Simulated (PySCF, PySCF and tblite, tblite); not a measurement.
# C5H11NO: a path driven as pyramidal inversion, and NMR exchange, part 2 of 2

PySCF and tblite. Atoms count from 0.

## (7) Shieldings, saddle of leg 1: BP86/pcSseg-1

The job: settings as JSON, then the geometry in Å.

```
{"job": {"kind": "nmr", "xc": "BP86", "basis": "pcSseg-1", "pop": false}, "charge": 0, "multiplicity": 1}
C      2.006708     0.958462    -0.014421
N      0.817378     0.185986    -0.201608
C     -0.382244     0.760131    -0.746276
C     -1.546142     0.481302     0.214836
C     -1.565527    -1.017187     0.526594
O     -0.322000    -1.454687     1.029821
C      0.713281    -1.195782     0.103503
H      1.769104     1.929978     0.428696
H      2.540239     1.134575    -0.961395
H      2.677631     0.432226     0.662486
H     -0.611254     0.312556    -1.729658
H     -0.241201     1.832863    -0.883445
H     -1.383916     1.032569     1.142000
H     -2.497387     0.786167    -0.221698
H     -2.303611    -1.254835     1.295447
H     -1.809151    -1.579160    -0.390735
H      1.633394    -1.558514     0.563863
H      0.504700    -1.786650    -0.818010
```

Output:

```text
coarse grid: 14400 points
cycle   1  E = -326.8725107211  dE =  7.440e-01  |g| = 7.305e-01  |ddm| = 3.692e+00
cycle   2  E = -326.5993441357  dE =  2.732e-01  |g| = 1.369e+00  |ddm| = 2.401e+00
cycle   3  E = -326.9819636451  dE = -3.826e-01  |g| = 1.840e-01  |ddm| = 1.853e+00
cycle   4  E = -326.9878515490  dE = -5.888e-03  |g| = 7.332e-02  |ddm| = 2.091e-01
cycle   5  E = -326.9889680101  dE = -1.116e-03  |g| = 2.228e-02  |ddm| = 8.469e-02
cycle   6  E = -326.9890502990  dE = -8.229e-05  |g| = 1.011e-02  |ddm| = 2.818e-02
cycle   7  E = -326.9890703155  dE = -2.002e-05  |g| = 1.308e-03  |ddm| = 8.592e-03
cycle   8  E = -326.9890706006  dE = -2.851e-07  |g| = 4.561e-04  |ddm| = 1.678e-03
final grid: 137336 points
cycle   9  E = -327.0607747682  dE = -6.549e-05  |g| = 1.060e-02  |ddm| = 4.043e-02
cycle  10  E = -327.0607131761  dE =  6.159e-05  |g| = 2.096e-02  |ddm| = 2.306e-02
cycle  11  E = -327.0607950862  dE = -8.191e-05  |g| = 2.065e-03  |ddm| = 1.697e-02
cycle  12  E = -327.0607960681  dE = -9.819e-07  |g| = 3.161e-04  |ddm| = 2.066e-03
cycle  13  E = -327.0607960293  dE =  3.879e-08  |g| = 8.594e-05  |ddm| = 3.442e-04
cycle  14  E = -327.0607960305  dE = -1.280e-09  |g| = 3.931e-05  |ddm| = 1.199e-04
cycle  15  E = -327.0607960309  dE = -3.507e-10  |g| = 7.513e-06  |ddm| = 4.602e-05
converged SCF energy = -327.0607960309

GIAO shielding tensors (ppm)
atom      isotropic    diamagn.    paramagn.     s11        s22        s33       span
  0 C      137.216     243.209    -105.993    106.543    121.637    183.467     76.924
  1 N      222.831     333.472    -110.641    184.689    207.213    276.591     91.902
  2 C      128.160     246.044    -117.885    111.814    119.804    152.861     41.047
  3 C      150.952     249.188     -98.236    139.664    147.798    165.395     25.730
  4 C      107.645     245.955    -138.310     82.817     94.256    145.861     63.044
  5 O      247.093     397.860    -150.767    152.943    262.336    326.000    173.058
  6 C       90.719     243.708    -152.989     66.947     89.333    115.876     48.929
  7 H       28.640      29.783      -1.143     23.754     26.952     35.215     11.461
  8 H       28.451      28.241       0.210     23.091     26.229     36.033     12.942
  9 H       28.985      29.650      -0.665     25.453     26.684     34.819      9.367
 10 H       28.491      30.904      -2.413     23.983     27.855     33.636      9.653
 11 H       28.750      31.309      -2.558     24.619     28.366     33.266      8.647
 12 H       29.860      31.325      -1.465     26.648     28.558     34.376      7.728
 13 H       30.870      30.114       0.756     27.419     27.938     37.253      9.835
 14 H       27.331      28.670      -1.339     23.012     26.606     32.373      9.361
 15 H       28.073      30.114      -2.041     23.404     27.939     32.878      9.473
 16 H       27.070      30.251      -3.181     23.039     27.299     30.872      7.833
 17 H       26.774      30.091      -3.317     21.071     27.528     31.723     10.653
```

Run time: 24 s. Hardware: 1 thread of Intel Xeon 6975P-C, shared host; peak memory 0.63 GiB.

Key values: HOMO -4.44 eV, LUMO 0.70 eV; dipole 1.44 D.

## (8) Shieldings, end: BP86/pcSseg-1

The job: settings as JSON, then the geometry in Å.

```
{"job": {"kind": "nmr", "xc": "BP86", "basis": "pcSseg-1", "pop": false}, "charge": 0, "multiplicity": 1}
C      2.050580     0.814718    -0.216785
N      0.773982     0.376197     0.295971
C     -0.344631     0.896121    -0.470805
C     -1.640632     0.464927     0.210126
C     -1.632981    -1.055833     0.344706
O     -0.471696    -1.488448     1.021222
C      0.689201    -1.067454     0.374817
H      2.072941     1.903183    -0.216538
H      2.243689     0.457945    -1.241442
H      2.840872     0.446935     0.435493
H     -0.327233     0.520580    -1.512744
H     -0.269282     1.985732    -0.497778
H     -1.679717     0.907666     1.205490
H     -2.506032     0.792728    -0.365833
H     -2.476370    -1.412878     0.937908
H     -1.673533    -1.519050    -0.655274
H      1.523705    -1.440755     0.974259
H      0.739860    -1.524744    -0.645293
```

Output:

```text
coarse grid: 14400 points
cycle   1  E = -326.8839679279  dE =  7.206e-01  |g| = 7.176e-01  |ddm| = 3.680e+00
cycle   2  E = -326.6379026786  dE =  2.461e-01  |g| = 1.312e+00  |ddm| = 2.268e+00
cycle   3  E = -326.9906515189  dE = -3.527e-01  |g| = 1.776e-01  |ddm| = 1.710e+00
cycle   4  E = -326.9962254165  dE = -5.574e-03  |g| = 6.409e-02  |ddm| = 1.825e-01
cycle   5  E = -326.9971111164  dE = -8.857e-04  |g| = 1.685e-02  |ddm| = 6.610e-02
cycle   6  E = -326.9971555137  dE = -4.440e-05  |g| = 9.231e-03  |ddm| = 2.194e-02
cycle   7  E = -326.9971714391  dE = -1.593e-05  |g| = 1.172e-03  |ddm| = 8.273e-03
cycle   8  E = -326.9971717082  dE = -2.691e-07  |g| = 4.385e-04  |ddm| = 1.526e-03
final grid: 137336 points
cycle   9  E = -327.0685479013  dE = -6.037e-05  |g| = 1.103e-02  |ddm| = 3.432e-02
cycle  10  E = -327.0684842161  dE =  6.369e-05  |g| = 2.139e-02  |ddm| = 2.277e-02
cycle  11  E = -327.0685698578  dE = -8.564e-05  |g| = 1.949e-03  |ddm| = 1.628e-02
cycle  12  E = -327.0685707074  dE = -8.496e-07  |g| = 2.541e-04  |ddm| = 1.867e-03
cycle  13  E = -327.0685707201  dE = -1.268e-08  |g| = 8.963e-05  |ddm| = 2.951e-04
cycle  14  E = -327.0685707217  dE = -1.575e-09  |g| = 3.540e-05  |ddm| = 1.317e-04
cycle  15  E = -327.0685707219  dE = -2.661e-10  |g| = 7.822e-06  |ddm| = 3.911e-05
converged SCF energy = -327.0685707219

GIAO shielding tensors (ppm)
atom      isotropic    diamagn.    paramagn.     s11        s22        s33       span
  0 C      138.138     246.279    -108.140    113.651    116.724    184.040     70.389
  1 N      195.625     325.774    -130.148    168.650    203.959    214.267     45.618
  2 C      122.339     249.352    -127.013     98.472    117.511    151.034     52.562
  3 C      150.901     248.866     -97.966    142.969    150.829    158.904     15.935
  4 C      108.538     246.347    -137.809     82.740     96.576    146.297     63.557
  5 O      257.406     395.801    -138.395    194.273    272.135    305.809    111.536
  6 C       86.922     245.828    -158.906     57.642     84.975    118.150     60.508
  7 H       29.361      29.682      -0.321     25.388     27.014     35.680     10.292
  8 H       29.885      29.754       0.132     26.438     27.197     36.021      9.583
  9 H       29.317      29.465      -0.148     25.072     26.733     36.145     11.072
 10 H       29.804      32.302      -2.498     26.219     29.244     33.950      7.731
 11 H       28.757      31.752      -2.995     24.609     27.983     33.680      9.071
 12 H       29.640      30.652      -1.012     26.300     27.665     34.954      8.654
 13 H       30.508      29.822       0.686     26.757     27.794     36.974     10.217
 14 H       27.468      28.441      -0.972     23.379     26.530     32.496      9.117
 15 H       28.255      30.226      -1.972     23.781     27.666     33.317      9.537
 16 H       27.008      30.207      -3.199     22.784     27.294     30.947      8.163
 17 H       28.037      31.059      -3.022     23.536     28.537     32.038      8.501
```

Wall time 24 s (1 thread of Intel Xeon 6975P-C, shared host); peak memory 0.63 GiB.

In short: HOMO -5.11 eV, LUMO 0.71 eV; dipole 1.65 D.

## (9) Kinetics and line shapes

The job: settings as JSON, then the geometry in Å.

```
{"job": {"smiles": "CN1CCCOC1", "charge": 0, "mult": 1, "motion": "inversion", "what": "nitrogen in a ring", "atoms": [1], "drives": [{"terms": [["t", [6, 0, 2, 1], 0.3333333333333333], ["t", [0, 2, 6, 1], 0.3333333333333333], ["t", [2, 6, 0, 1], 0.3333333333333333]], "neg": true, "n": 8}], "study": "path", "level": {"kind": "nmr", "xc": "BP86", "basis": "pcSseg-1"}, "fields": [100, 200, 250], "first": 5, "seed": 960, "kind": "path"}, "charge": 0, "multiplicity": 1}
C      1.728826     0.930316     0.226073
N      0.954364     0.044033    -0.623505
C     -0.328891     0.594720    -1.035672
C     -1.365558     0.577193     0.095946
C     -1.413866    -0.837297     0.678194
O     -0.127634    -1.277042     1.057571
C      0.758741    -1.257925    -0.041779
H      1.293505     1.072248     1.222811
H      1.817635     1.897621    -0.265754
H      2.725325     0.505628     0.342901
H     -0.689833    -0.021419    -1.866722
H     -0.171771     1.609783    -1.405414
H     -1.072385     1.280279     0.877158
H     -2.347894     0.862416    -0.280180
H     -2.026645    -0.879112     1.581267
H     -1.832019    -1.529051    -0.071658
H      1.710525    -1.641302     0.331333
H      0.378816    -1.924773    -0.834227
```

Output:

```text
stationary points (kcal/mol above the start)
  n  kind          group   xTB      DFT    lowest mode
  0  minimum      C1       0.00     0.00     143.3
  1  saddle       C1       6.67     5.97    -218.1
  2  minimum      C1       1.55     1.00     143.4

GFN2-xTB energies: T/K, barrier G, reaction G (kcal/mol), k forward, k back (1/s)
 150.00     5.40     1.09   4.24e+04   1.67e+06
 200.00     5.39     1.09   5.36e+06   8.26e+07
 250.00     5.40     1.07   9.99e+07   8.68e+08
 298.15     5.42     1.06   6.67e+08   3.99e+09
 350.00     5.45     1.04   2.88e+09   1.29e+10
 400.00     5.50     1.03   8.24e+09      3e+10
 500.00     5.64     0.99   3.58e+10   9.75e+10

BP86/pcSseg-1 + D3(BJ) energies: T/K, barrier G, reaction G (kcal/mol), k forward, k back (1/s)
 150.00     4.71     0.54   4.32e+05   2.66e+06
 200.00     4.70     0.53   3.05e+07   1.17e+08
 250.00     4.70     0.52   4.02e+08   1.15e+09
 298.15     4.72     0.51   2.14e+09   5.03e+09
 350.00     4.76     0.49   7.78e+09   1.57e+10
 400.00     4.81     0.47   1.97e+10   3.57e+10
 500.00     4.94     0.44   7.19e+10   1.12e+11
```

Barriers by level (kcal/mol; entropies in cal/(mol K)). Zero-point and thermal terms come from xTB in every row. ΔG‡ leaves symmetry out; the rate counts one path; effective ΔG‡, where given, is the barrier that would give that rate by Eyring's equation alone:

```tsv
level	ΔE‡	with zero-point	ΔH‡	ΔS‡	ΔG‡ (298 K)	ΔE of reaction	k at 298 K (1/s)	effective ΔG‡
GFN2-xTB	6.67	5.49	5.41	0.0	5.42	1.55	6.7e+08	5.42
BP86/pcSseg-1 + D3(BJ)	5.97	4.80	4.72	0.0	4.72	1.00	2.1e+09	4.72
```

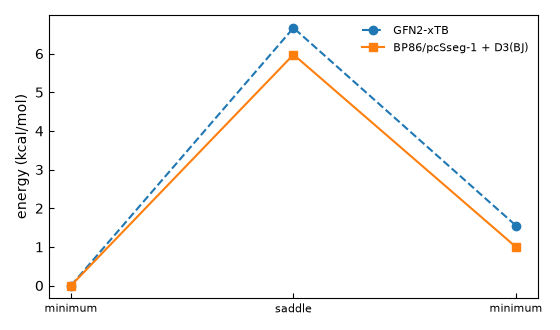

The xTB stationary points, at both levels.

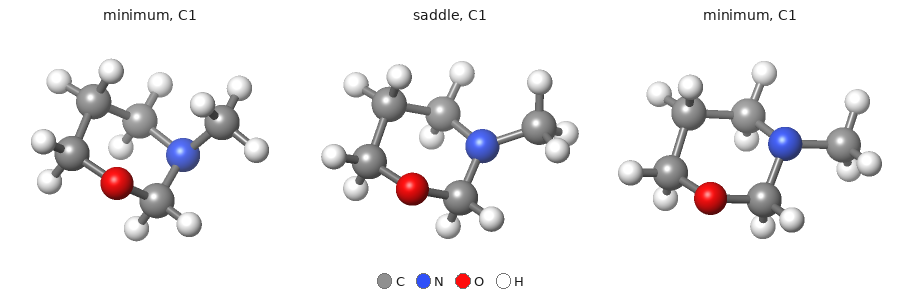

The stationary points in order.

Sites that the driver pairs across this motion, and where their lines would merge (no couplings; faster rotations, inversion at nitrogen or exchange between molecules can average them sooner):

```tsv
nucleus	sites: shielding (ppm)	proton frequency (MHz)	spread (Hz)	coalescence (K)	lines at 298 K
$^{17}$O	O5: 274.2; O5 (end): 257.4	250	568	not given	–
$^{13}$C	C3: 158.4; C3 (end): 150.9	250	472	not given	–
$^{1}$H	H10: 28.33; H10 (end): 29.80	250	368	not given	–
$^{1}$H	H17: 26.86; H17 (end): 28.04	250	295	not given	–
$^{13}$C	C6: 90.8; C6 (end): 86.9	250	243	not given	–
$^{15}$N	N1: 203.7; N1 (end): 195.6	250	204	not given	–
$^{1}$H	H7, H8, H9: 28.91; H7, H8, H9 (end): 29.52	250	153	not given	–
$^{13}$C	C2: 124.8; C2 (end): 122.3	250	152	not given	–
```

A dash: the driver gave no coalescence for this row (it judged the minor form too scarce).

Rows that set an atom against itself at the end compare its shielding in the two forms.

Lines of quadrupolar nuclei are broad, so their coalescence could hardly be seen.

## (10) What came out

The summary covers parts 1 to 2.

| quantity | value |
| --- | --- |
| barrier (BP86/pcSseg-1 + D3(BJ)) | ΔE‡ 6.0, ΔG‡(298 K) 4.7 kcal/mol |
| barrier (GFN2-xTB) | ΔE‡ 6.7 kcal/mol |
| rate at 298 K | 2.1e+09 s⁻¹ |
| end of the path | 1.0 kcal/mol from the start |

What this shows: The barrier is 6.0 kcal/mol at the DFT level (xTB: 6.7); with thermal terms and the count of paths the DFT value gives a rate of 2.1e+09 s⁻¹ at 298 K. An error of 1.4 kcal/mol changes that rate tenfold.
